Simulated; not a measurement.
# The 1T-NiS2 bilayer (AA) between two gates

Aim: screening and gap of the neutral 1T-NiS2 bilayer (AA) between oppositely charged gates.

Main program and level: unnamed code; plane-wave DFT, PBE-D3(BJ), built-in PAW.

## Step 1: The structure

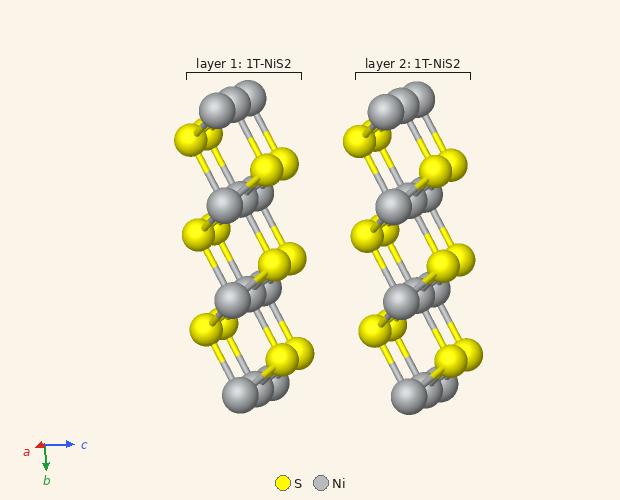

The cell as given, from the side, with the c axis across the page (sulfur yellow, nickel light grey). 2×3×1 cells are drawn. Some periodic images of atoms are drawn too.

The cell holds 6 atoms: 4 S and 2 Ni. Cell: a = 3.350 Å, b = 3.350 Å, c = 45.175 Å, α = 90.0°, β = 90.0°, γ = 120.0°. Regions: layer 1: 1T-NiS2, 3 atoms (2 S and 1 Ni); layer 2: 1T-NiS2, 3 atoms (2 S and 1 Ni). Vacuum lies along c.

## Step 2: Relaxing the slab

The starting cell is a guess, so the in-plane lattice and the atoms are relaxed first, with the slab cut off from its images along the normal.

input.yaml reads:

```yaml
crystal:
  lattice:
    - [3.35, 0.0, 0.0]
    - [-1.675, 2.9011851027, 0.0]
    - [0.0, 0.0, 45.1748254793]
  atoms:
    - { symbol: S, position: [0.6666666667, 0.3333333333, 0.4216950436] }
    - { symbol: Ni, position: [0.0, 0.0, 0.4442453548] }
    - { symbol: S, position: [0.3333333333, 0.6666666667, 0.4667956659] }
    - { symbol: S, position: [0.6666666667, 0.3333333333, 0.5332043341] }
    - { symbol: Ni, position: [0.0, 0.0, 0.5557546452] }
    - { symbol: S, position: [0.3333333333, 0.6666666667, 0.5783049564] }
  periodic: [true, true, false]
kpoints:
  mp_grid: { grid: [12, 12, 1] }
hamiltonian:
  xc: pbe
  dispersion: d3bj
scf:
  occupations: { method: fermi_dirac, width: 0.05 }
  convergence: { dr2_threshold: 1.0e-09 }
relax:
  f_tol: 0.004
  max_steps: 90
  cell: {}
output:
  write_potential: true
  write_density: true
  volumetric_format: npy
```

On the command line:

```
$ dft run input.yaml --threads 4 --pin off --max-ram 6144MiB --backend cpu --events-out ev --progress --plain --runs-dir out
```

Numbers of over 12 decimals in the logs are rounded to 6 here.

Log:

```text
Warning: relax.cell: scf.convergence.dr2_threshold = 1e-9 eV is looser than the 2.05796840724e-10 eV advised for a relaxation that steers and ends on the stress (1e-10 eV for each atom of the cell: 6, times the square of relax.cell.stress_2d_tol = 0.05 N/m over 17.1 Å (the atoms' height at the walk's start and 5 Å past either face), 2.928e-2 GPa, over a crystal's default 0.05). What an SCF threshold leaves in a stress goes as its square root, and in the free energy as the threshold itself, and one threshold admits the most on a small cell: [figures from the program's tests cut] Set scf.convergence.dr2_threshold to 2.05796840724e-10 eV or tighter. [rest of the remark cut]
Engine: dft, aarch64-unknown-linux-gnu
Pseudopotentials: kind: paw
Pseudopotential: S, paw, valence charge 6, recommended cutoff 420 eV (normal), S.paw
Pseudopotential: Ni, paw, valence charge 18, recommended cutoff 420 eV (normal), Ni.paw
Functional definition: PBE
  parameter kappa = 0.804
  parameter beta = 0.066725
  exchange = pbe_x(kappa = kappa, mu = beta*pi^2/3)
  correlation = pbe_c(beta = beta)
Crystal: 6 atoms, lattice volume = 439.053 Å³
Basis set: ecut = 420 eV, 8683 PW (Γ), exchange–correlation on 48×48×640 points (8 copies of the dense FFT grid, shifted against one another)
Bands: 36, of which v1, the nominal top of the filled ones, is band 30 counted from 1 (29 counted from 0)
Symmetry: 12 space group operations
Space group: P-3m1 (ITA 164), of the structure as read, at distance tolerance 7.6e-5 Å
k-points: 19 of 144
Non-local potential: S, projectors of the file, l = 0: 2, l = 1: 2, l = 2: 2
Non-local potential: Ni, projectors of the file, l = 0: 3, l = 1: 2, l = 2: 3, l = 3: 1
PAW form: soft (Blöchl's): semilocal exchange-correlation on the pseudo side does not see the compensation charge
PAW one-centre angular grid: S, 110 points (default); XC on 64 Gauss nodes
PAW one-centre angular grid: Ni, 590 points (default); XC on 64 Gauss nodes
Initial density: superposition of atomic densities (neutral atoms: chi_scale 0, normalization atom), corrected by the library's trained network
Initial wavefunctions: pseudopotential atomic-orbital guess
Functional: x = pbe(κ = 0.804, μ = 0.219515), c = pbe(β = 0.066725)
SCF iter   1: F=—  HF=-15290.275867 eV  |F-HF|=—  |Δ(HF+E_count)|=         —  Δρ=3.04e-3  dr2=2.98e-2  ethr=1.77e-3  ⟨swp⟩=18.8  Hψ=5588  notcnv=0
preconditioner: auto → LDOS  [insulator: Δε(μ)=0.274 eV  Ē_g=8.084 eV  σ=0.050 eV  W_gap=0.60  n_scr=28 (ndim 8)  ℏωp=11.8 eV  f_vac=0.763  D(μ)=1.29/eV (n_scr^D=10)  ε∞_Penn≈3.1  β→1.0]
SCF iter   2: F=—  HF=-15290.286282 eV  |F-HF|=—  |Δ(HF+E_count)|=   1.04e-2  Δρ=5.96e-3  dr2=1.21e-1  ethr=4.97e-5  ⟨swp⟩=4.3  Hψ=1992  notcnv=0
SCF iter   3: F=—  HF=-15290.278694 eV  |F-HF|=—  |Δ(HF+E_count)|=   7.59e-3  Δρ=2.63e-3  dr2=2.13e-2  ethr=4.97e-5  ⟨swp⟩=2.9  Hψ=1381  notcnv=0
SCF iter   4: F=—  HF=-15290.276652 eV  |F-HF|=—  |Δ(HF+E_count)|=   2.04e-3  Δρ=3.57e-4  dr2=5.77e-4  ethr=3.56e-5  ⟨swp⟩=2.6  Hψ=1056  notcnv=0
SCF iter   5: F=—  HF=-15290.276644 eV  |F-HF|=—  |Δ(HF+E_count)|=   8.11e-6  Δρ=5.28e-5  dr2=3.38e-5  ethr=9.61e-7  ⟨swp⟩=3.1  Hψ=1522  notcnv=0
SCF iter   6: F=—  HF=-15290.276578 eV  |F-HF|=—  |Δ(HF+E_count)|=   6.64e-5  Δρ=1.03e-5  dr2=4.52e-7  ethr=5.64e-8  ⟨swp⟩=3.1  Hψ=1341  notcnv=0
SCF iter   7: F=—  HF=-15290.276516 eV  |F-HF|=—  |Δ(HF+E_count)|=   6.17e-5  Δρ=4.78e-6  dr2=1.24e-7  ethr=7.53e-10  ⟨swp⟩=3.1  Hψ=1625  notcnv=0
SCF iter   8: F=—  HF=-15290.276516 eV  |F-HF|=—  |Δ(HF+E_count)|=   2.04e-7  Δρ=1.29e-6  dr2=8.35e-9  ethr=2.07e-10  ⟨swp⟩=2.9  Hψ=1391  notcnv=0
SCF iter   9: F=-15290.276516 eV  HF=-15290.276516 eV  |F-HF|=5.36e-9  |Δ(HF+E_count)|=   1.50e-8  Δρ=3.53e-7  dr2=4.93e-10  ethr=1.67e-12  ⟨swp⟩=12.3  Hψ=6009  notcnv=0
SCF 1 converged in 9 iterations: F = -15290.276516 eV  dr2 = 4.93e-10
  greatest PAW one-centre occupation: 1.000 electrons in one spin orbital (limit 2), on the Ni atom at site 4 (counted from 0), in its partial waves of l = 1
relax step   1: F+E_penalty+E_count = -15290.27651649 eV  Δ(F+E_penalty+E_count) = +0.000e0 eV  max|allowed force component| = 1.939e0 eV/Å  Δτ_max = 0.0000 Å  P = +8.992 N/m  Ω = 439.053 Å³  fix = [c, alpha, beta]  reactions: c +0.000 N/m  (9 SCF iters, accepted)
Crystal: 6 atoms, lattice volume = 430.102 Å³
Basis set: ecut = 420 eV, 8515 PW (Γ), exchange–correlation on 48×48×640 points (8 copies of the dense FFT grid, shifted against one another)
Initial density: handed on by an earlier stage of this run
Initial wavefunctions: those handed on with the density
iter 1 solved again at ethr=1.38e-4 eV; its pass at ethr=3.10e-3 eV (dr2=8.29e-2 eV) is discarded
SCF iter   1: F=—  HF=-15290.772345 eV  |F-HF|=—  |Δ(HF+E_count)|=         —  Δρ=1.07e-2  dr2=8.46e-2  ethr=1.38e-4  ⟨swp⟩=2.4  Hψ=4894  notcnv=0
preconditioner: auto → LDOS  [metal: Δε(μ)=0.016 eV  Ē_g=7.833 eV  σ=0.050 eV  W_gap=0.08  n_scr=28 (ndim 8)  ℏωp=11.9 eV  f_vac=0.761  D(μ)=2.19/eV (n_scr^D=12)  β→1.0]
SCF iter   2: F=—  HF=-15290.809084 eV  |F-HF|=—  |Δ(HF+E_count)|=   3.67e-2  Δρ=2.26e-3  dr2=2.71e-2  ethr=1.38e-4  ⟨swp⟩=2.9  Hψ=1245  notcnv=0
SCF iter   3: F=—  HF=-15290.805553 eV  |F-HF|=—  |Δ(HF+E_count)|=   3.53e-3  Δρ=1.35e-3  dr2=1.01e-2  ethr=4.51e-5  ⟨swp⟩=3.2  Hψ=1640  notcnv=0
SCF iter   4: F=—  HF=-15290.804617 eV  |F-HF|=—  |Δ(HF+E_count)|=   9.36e-4  Δρ=2.81e-4  dr2=7.85e-4  ethr=1.68e-5  ⟨swp⟩=2.8  Hψ=1127  notcnv=0
SCF iter   5: F=—  HF=-15290.804470 eV  |F-HF|=—  |Δ(HF+E_count)|=   1.47e-4  Δρ=9.86e-5  dr2=4.49e-5  ethr=1.31e-6  ⟨swp⟩=2.0  Hψ=1116  notcnv=0
SCF iter   6: F=—  HF=-15290.804362 eV  |F-HF|=—  |Δ(HF+E_count)|=   1.08e-4  Δρ=2.09e-5  dr2=3.61e-6  ethr=7.48e-8  ⟨swp⟩=3.1  Hψ=1625  notcnv=0
SCF iter   7: F=—  HF=-15290.804300 eV  |F-HF|=—  |Δ(HF+E_count)|=   6.15e-5  Δρ=1.06e-5  dr2=4.42e-7  ethr=6.01e-9  ⟨swp⟩=2.4  Hψ=1199  notcnv=0
SCF iter   8: F=—  HF=-15290.804301 eV  |F-HF|=—  |Δ(HF+E_count)|=   4.21e-7  Δρ=2.45e-6  dr2=2.81e-8  ethr=7.37e-10  ⟨swp⟩=2.6  Hψ=1346  notcnv=0
SCF iter   9: F=—  HF=-15290.804301 eV  |F-HF|=—  |Δ(HF+E_count)|=   7.72e-8  Δρ=5.65e-7  dr2=1.12e-9  ethr=4.69e-11  ⟨swp⟩=3.3  Hψ=1555  notcnv=0
SCF iter  10: F=-15290.804301 eV  HF=-15290.804301 eV  |F-HF|=6.00e-11  |Δ(HF+E_count)|=   3.92e-9  Δρ=2.33e-7  dr2=2.88e-10  ethr=1.67e-12  ⟨swp⟩=11.5  Hψ=5611  notcnv=0
SCF 2 converged in 10 iterations: F = -15290.804301 eV  dr2 = 2.88e-10
[...]
SCF iter   7: F=—  HF=-15290.909332 eV  |F-HF|=—  |Δ(HF+E_count)|=   9.24e-5  Δρ=1.73e-5  dr2=2.20e-6  ethr=9.16e-8  ⟨swp⟩=2.5  Hψ=1182  notcnv=0
SCF iter   8: F=—  HF=-15290.909281 eV  |F-HF|=—  |Δ(HF+E_count)|=   5.11e-5  Δρ=4.05e-6  dr2=8.39e-8  ethr=3.66e-9  ⟨swp⟩=3.3  Hψ=1527  notcnv=0
SCF iter   9: F=—  HF=-15290.909281 eV  |F-HF|=—  |Δ(HF+E_count)|=   7.54e-8  Δρ=2.32e-6  dr2=1.70e-8  ethr=1.40e-10  ⟨swp⟩=3.2  Hψ=1535  notcnv=0
SCF iter  10: F=—  HF=-15290.909281 eV  |F-HF|=—  |Δ(HF+E_count)|=   1.49e-8  Δρ=5.35e-7  dr2=1.31e-9  ethr=2.84e-11  ⟨swp⟩=2.6  Hψ=1229  notcnv=0
SCF iter  11: F=-15290.909281 eV  HF=-15290.909281 eV  |F-HF|=5.04e-9  |Δ(HF+E_count)|=   2.36e-8  Δρ=3.00e-7  dr2=2.86e-10  ethr=1.67e-12  ⟨swp⟩=10.8  Hψ=5381  notcnv=0
SCF 3 converged in 11 iterations: F = -15290.909281 eV  dr2 = 2.86e-10
relax step   3: F+E_penalty+E_count = -15290.90928083 eV  Δ(F+E_penalty+E_count) = -1.050e-1 eV  max|allowed force component| = 9.967e-2 eV/Å  Δτ_max = 0.1957 Å  P = +1.223 N/m  Ω = 431.073 Å³  energy of the carried Pulay correction = +2.983e-4 eV  fix = [c, alpha, beta]  reactions: c +0.000 N/m  (11 SCF iters, accepted)
[...]
relax step   4: F+E_penalty+E_count = -15290.91450088 eV  Δ(F+E_penalty+E_count) = -5.220e-3 eV  max|allowed force component| = 7.309e-2 eV/Å  Δτ_max = 0.0604 Å  P = +0.199 N/m  Ω = 435.539 Å³  energy of the carried Pulay correction = +1.307e-4 eV  fix = [c, alpha, beta]  reactions: c +0.000 N/m  (10 SCF iters, accepted)
[...]
relax step   5: F+E_penalty+E_count = -15290.91604955 eV  Δ(F+E_penalty+E_count) = -1.549e-3 eV  max|allowed force component| = 1.020e-2 eV/Å  Δτ_max = 0.0203 Å  P = +0.025 N/m  Ω = 436.499 Å³  energy of the carried Pulay correction = +9.490e-5 eV  fix = [c, alpha, beta]  reactions: c +0.000 N/m  (8 SCF iters, accepted)
[...]
relax step   6: F+E_penalty+E_count = -15290.91606922 eV  Δ(F+E_penalty+E_count) = -1.967e-5 eV  max|allowed force component| = 7.093e-4 eV/Å  Δτ_max = 0.0028 Å  P = -0.002 N/m  Ω = 436.624 Å³  energy of the carried Pulay correction = +9.024e-5 eV  fix = [c, alpha, beta]  reactions: c -0.000 N/m  (6 SCF iters, accepted)
Initial wavefunctions: pseudopotential atomic-orbital guess (no wavefunctions were taken with the density)
iter 1 solved again at ethr=3.79e-7 eV; its pass at ethr=3.10e-3 eV (dr2=2.27e-4 eV) is discarded
SCF iter   1: F=—  HF=-15290.916152 eV  |F-HF|=—  |Δ(HF+E_count)|=         —  Δρ=2.38e-6  dr2=7.58e-9  ethr=3.79e-7  ⟨swp⟩=5.3  Hψ=8136  notcnv=0
eigensolver tolerance schedule: the retry pair's looser diagonalisation over-reported the residual by 30009.63 of it (diagonalisation noise at an unbounded share of the residual, at the tolerance the schedule requests for it); recorded, not acted on — ethr = c·dr2/N_el stays at c = 1.0e-1
preconditioner: auto → LDOS  [metal: Δε(μ)=0.011 eV  Ē_g=7.754 eV  σ=0.050 eV  W_gap=0.06  n_scr=28 (ndim 8)  ℏωp=11.8 eV  f_vac=0.769  D(μ)=2.29/eV (n_scr^D=14)  β→1.0]
SCF iter   2: F=—  HF=-15290.915995 eV  |F-HF|=—  |Δ(HF+E_count)|=   1.58e-4  Δρ=1.05e-5  dr2=3.03e-7  ethr=1.26e-11  ⟨swp⟩=6.2  Hψ=3085  notcnv=0
SCF iter   3: F=—  HF=-15290.915994 eV  |F-HF|=—  |Δ(HF+E_count)|=   1.65e-7  Δρ=3.82e-6  dr2=4.50e-8  ethr=1.26e-11  ⟨swp⟩=2.4  Hψ=1325  notcnv=0
SCF iter   4: F=—  HF=-15290.915994 eV  |F-HF|=—  |Δ(HF+E_count)|=   1.28e-7  Δρ=1.04e-6  dr2=5.71e-9  ethr=1.26e-11  ⟨swp⟩=3.3  Hψ=1440  notcnv=0
SCF iter   5: F=-15290.915995 eV  HF=-15290.915994 eV  |F-HF|=1.27e-8  |Δ(HF+E_count)|=   3.31e-9  Δρ=1.12e-7  dr2=2.11e-10  ethr=1.67e-12  ⟨swp⟩=14.5  Hψ=6357  notcnv=0
SCF 7 converged in 5 iterations: F = -15290.915995 eV  dr2 = 2.11e-10
relax step   7: F+E_penalty+E_count = -15290.91599450 eV  Δ(F+E_penalty+E_count) = +7.472e-5 eV  max|allowed force component| = 7.080e-4 eV/Å  Δτ_max = 0.0000 Å  P = -0.007 N/m  Ω = 436.624 Å³  fix = [c, alpha, beta]  reactions: c -0.000 N/m  stress off target by 6.91e-3 N/m on what of the cell is left free  SCF on the basis re-selected at this cell (its energy is not comparable with the rows above)  (5 SCF iters)
basis re-selected at this cell: Δ(F+E_penalty+E_count) = +7.472e-5 eV, ΔP = -0.005 N/m vs the last step (what re-selecting the basis moved, of the pressure what is left beyond the Pulay correction that the steps carried, after the strain that the cell walked since its last selection, with what the two solves' SCF thresholds leave and, on support functions, any second-order correction that the steps lacked; it is no m [...]
WARN: The output density's exchange-correlation potential varies sharply where the density is thin. Do not read a vacuum level from v_tot or v_xc, or from such a field of the output density. On a cell that repeats whose density bears no net charge and no dipole along the vacuum's axis use v_es (v_loc + v_h of the components); under efield.dipole_correction with no amplitude use v_es + v_field, which holds any externa [...]
SCF converged after 5 iterations
Free energy (F): -15290.915995 eV
Harris-Foulkes:  -15290.915994 eV  (|F-HF|=1.27e-8)
Internal energy: -15290.897780 eV  (E = F + TS)
E sigma→0 (E₀):  -15290.906887 eV
Entropy (-TS):   -0.018215 eV (-3.036 meV/atom)
Fermi energy:    -5.471180 eV
--- Per-component energies (eV) ---
  E_band       = -1751.537323
  E_kinetic    = 989.691527
  E_local      = -297703.662626  (includes V_loc(G=0)·N_el)
  E_nonlocal   = 1377.064847
  E_hartree    = 147605.063782
  E_xc         = -558.341395
  E_vxc        = -569.070444  (∫ρ·V_xc dr)
  E_paw        = -5652.610563  (= ΣΔE_a)
  E_vpaw       = -1055.692938  (= ΣTr[D̂ρ^β])
  E_aug_tail   = 0.001000  (compensation charges beyond the density's cutoff)
  E_ewald      = 138653.791403
  E_disp       = -1.895754  (pairwise vdW)
  E_smearing   = -0.018215  (= −TS)
  E_closure    = -0.000000  (closes the sum)
  Σ components = -15290.915995   (vs F -15290.915995, Δ=0.00e0)
--- Forces (eV/Å), atoms counted from 1 ---
  atom   1  S      0.00000000     0.00000000    -0.00030829
  atom   2  Ni    -0.00000000     0.00000000     0.00070805
  atom   3  S     -0.00000000    -0.00000000    -0.00062351
  atom   4  S      0.00000000     0.00000000     0.00062351
  atom   5  Ni     0.00000000    -0.00000000    -0.00070805
  atom   6  S      0.00000000    -0.00000000     0.00030829
  max |Σ_I F_I| component: 5.42e-20 eV/Å
--- 2D stress c σ (N/m, compression-positive) ---
       -0.006906      -0.000000       0.000000
        0.000000      -0.006906       0.000000
        0.000000       0.000000      -0.000000
  P = ½ c Tr σ = -0.0069 N/m
--- Band table (eV; the first three rows and the last of 19) ---
  k-point 0: bands = [... 26 lower, -6.2219, -5.8784, -5.8784, -4.9309, -4.2544, -4.2544, -3.8651, -3.8651, ... 2 higher]
  k-point 1: bands = [... 26 lower, -6.3046, -6.1674, -5.9369, -4.9438, -4.4620, -4.3315, -4.1933, -3.8944, ... 2 higher]
  k-point 2: bands = [... 26 lower, -6.5513, -6.3907, -6.1562, -5.7280, -4.9091, -4.4704, -4.3185, -3.9367, ... 2 higher]
  k-point 18: bands = [... 26 lower, -7.4278, -7.4278, -7.1596, -7.1596, -5.4232, -5.4232, -4.2264, -4.2264, ... 2 higher]
  the weakly bound empty levels are not read free of the cell's end (no_gap_told)
--- Relaxed structure (6 steps of the walk, 6 accepted, 1 SCFs on fresh bases) ---
  F+E_penalty+E_count = -15290.91599450 eV   max|allowed force component| = 7.080e-4 eV/Å   (the final SCF, on the basis selected at the relaxed cell)
  cell:  # Å, volume = 436.6238 Å³
    - [3.340721, 0, 0]
    - [-1.670360, 2.893149, 0]
    - [0, 0, 45.1748254793]
  atoms:
    - { symbol: S, position: [0.666667, 0.333333, 0.424324] }
    - { symbol: Ni, position: [0, 0, 0.450554] }
    - { symbol: S, position: [0.333333, 0.666667, 0.475899] }
    - { symbol: S, position: [0.666667, 0.333333, 0.524101] }
    - { symbol: Ni, position: [0, 0, 0.549446] }
    - { symbol: S, position: [0.333333, 0.666667, 0.575676] }
```

The job ended after 44 s (4 threads of Arm Neoverse V2, shared host; peak memory 0.95 GiB; 2.8 min of CPU time).

This run has no spin polarisation, although Ni can carry a moment.

Relaxation path:

```
step  energy less that of the first step (eV)  largest force component (eV/Å)  volume (Å³)
   1                                   0.0000                          1.9392       439.05
   2                                  -0.5278                          0.6221       430.10
   3                                  -0.6328                          0.0997       431.07
   4                                  -0.6380                          0.0731       435.54
   5                                  -0.6395                          0.0102       436.50
   6                                  -0.6396                          0.0007       436.62
  7*                                  -0.6395                          0.0007       436.62
```

Relaxation steps marked * repeat the geometry before them on a plane-wave basis chosen anew for their cell, so energy and pressure can jump there.

The run keeps the 12 symmetry operations that it works with, so distortions that break them were not tested.

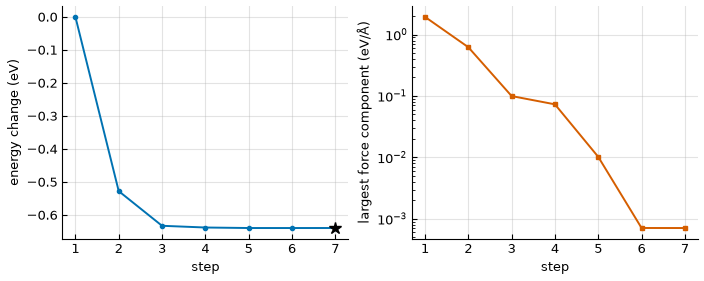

Energy and largest force along the relaxation. Stars mark steps on a basis chosen anew.

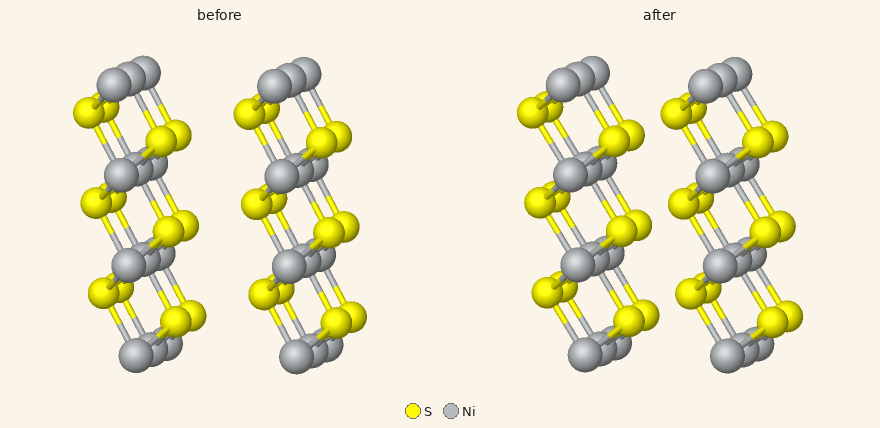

Before and after, at one scale.

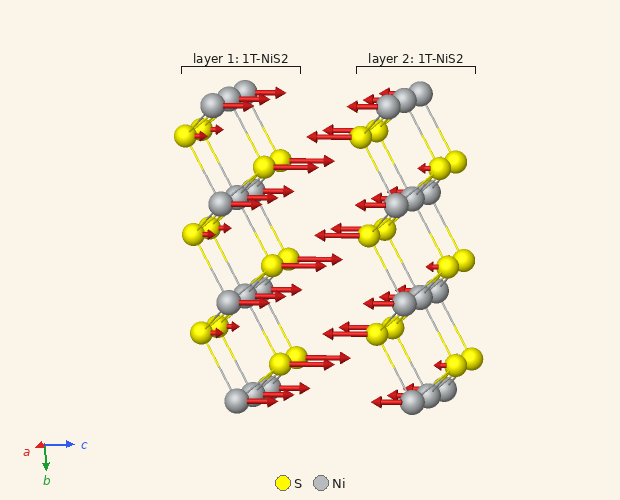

Displacements in the relaxation, exaggerated, measured against the changing cell; the longest in the cell stands for 0.41 Å. 2×3×1 cells are drawn. Some periodic images of atoms are drawn too.

```
cell as run  before  after  change
      a (Å)   3.350  3.341  -0.3 %
      b (Å)   3.350  3.341  -0.3 %
```

The atoms that moved most (Å, along periodic axes as changes of fractional coordinates times the final cell, across vacuum about the mean position):

```
atom     dx     dy      dz  length
  S3  0.000  0.000   0.411   0.411
  S4  0.000  0.000  -0.411   0.411
 Ni5  0.000  0.000  -0.285   0.285
 Ni2  0.000  0.000   0.285   0.285
  S1  0.000  0.000   0.119   0.119
  S6  0.000  0.000  -0.119   0.119
```

The relaxed structure:

```cif
data_structure
_symmetry_space_group_name_H-M 'P 1'
_symmetry_Int_Tables_number 1
_cell_length_a 3.3407
_cell_length_b 3.3407
_cell_length_c 45.1748
_cell_angle_alpha 90.000
_cell_angle_beta 90.000
_cell_angle_gamma 120.000
_cell_volume 436.62
loop_
_atom_site_label
_atom_site_type_symbol
_atom_site_fract_x
_atom_site_fract_y
_atom_site_fract_z
_atom_site_occupancy
S1 S 0.66667 0.33333 0.42432 1
Ni2 Ni 0.00000 0.00000 0.45055 1
S3 S 0.33333 0.66667 0.47590 1
S4 S 0.66667 0.33333 0.52410 1
Ni5 Ni 0.00000 0.00000 0.54945 1
S6 S 0.33333 0.66667 0.57568 1
```

This step gave:

| Item | Value |
| --- | --- |
| energy at zero smearing | -15290.9069 eV |

The lattice constant a goes from 3.350 to 3.341 Å.

(Continued in part 2 of 3.)

[Logs are printed without paths, hosts, clocks, repeated set-up lines and the standing remarks that a program may print on its own settings, such as how far it seeks lower states.]

[Hosts, paths, dates, database ids (printed as entryN), source tags and the programs' standing remarks are cut or masked in the printed files.]

[Maps of the electrostatic potential energy from the program leave out the sawtooth potential of an applied field or a dipole correction, so their vacuum need not be flat; planar profiles and work functions include it.]
